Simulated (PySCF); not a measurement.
```xyz
36
charge 0, multiplicity 1
B     2.6872    1.1013    0.3137
N     1.8915    2.1343   -0.2537
B     0.8534    2.7760    0.4916
N    -0.4734    2.7617   -0.0653
B    -0.7939    2.7828   -1.4650
N    -1.7990    1.9189   -1.9491
B    -1.4166    2.1356    0.8344
N    -2.2112    1.0667    0.3223
B    -2.2356    0.8428   -1.1008
N    -2.4380   -0.4794   -1.5987
B    -2.4329   -0.0602    1.1998
N    -2.0350   -1.3334    0.6884
B    -1.8672   -1.4806   -0.7366
N    -0.8885   -2.3994   -1.2281
B    -1.1941   -2.1122    1.5682
N     0.0817   -2.4842    1.0470
B     0.2750   -2.4200   -0.3820
N     1.5582   -2.0759   -0.9060
B     1.2343   -2.3525    1.9051
N     2.3770   -1.7405    1.3500
B     2.4013   -1.3216   -0.0206
N     2.9655   -0.0724   -0.4677
H     2.9849    1.1452    1.4433
H     1.6592    2.0030   -1.2314
H     1.0567    3.1141    1.5924
H    -0.2185    3.4905   -2.2094
H    -2.0093    1.8988   -2.9351
H    -1.4182    2.3931    1.9770
H    -2.4292   -0.6285   -2.5969
H    -2.7495    0.0876    2.3163
H    -0.7664   -2.4826   -2.2266
H    -1.4633   -2.2598    2.6966
H     1.6351   -1.9323   -1.9023
H     1.1935   -2.6417    3.0387
H     3.1081   -1.4167    1.9623
H     2.8710    0.0633   -1.4670
```

What structure does this define?

Formula B11H14N11. As SMILES it reads `B1NBN2BNB3NB4NB5NB(N1)NBN5BN4BN3B2`. Independent rings (smallest set): 4 of 6 members, 1 of 14 members. Among its groups: B–H bond. The point group is C1.

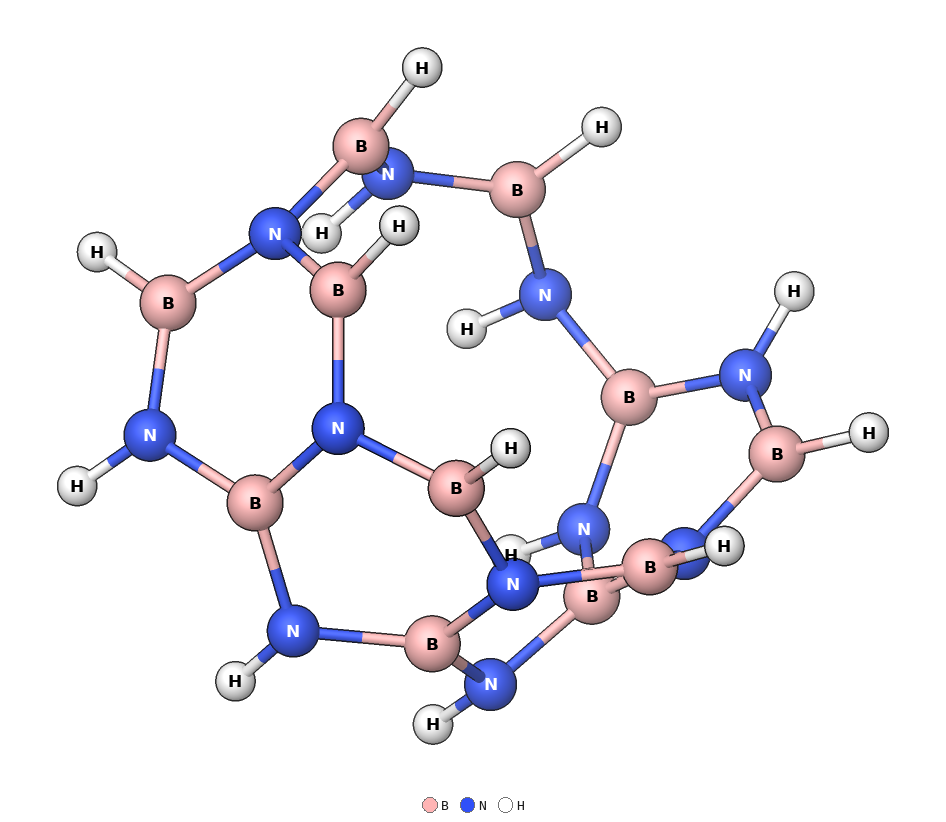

The picture comes from a calculation with PySCF.

Run time: a run of the PySCF calculation behind this (36 atoms in its input) took 5.4 min on one thread of Intel Xeon Platinum 8259CL, with a peak memory of 0.72 GiB. The host was shared with other jobs.
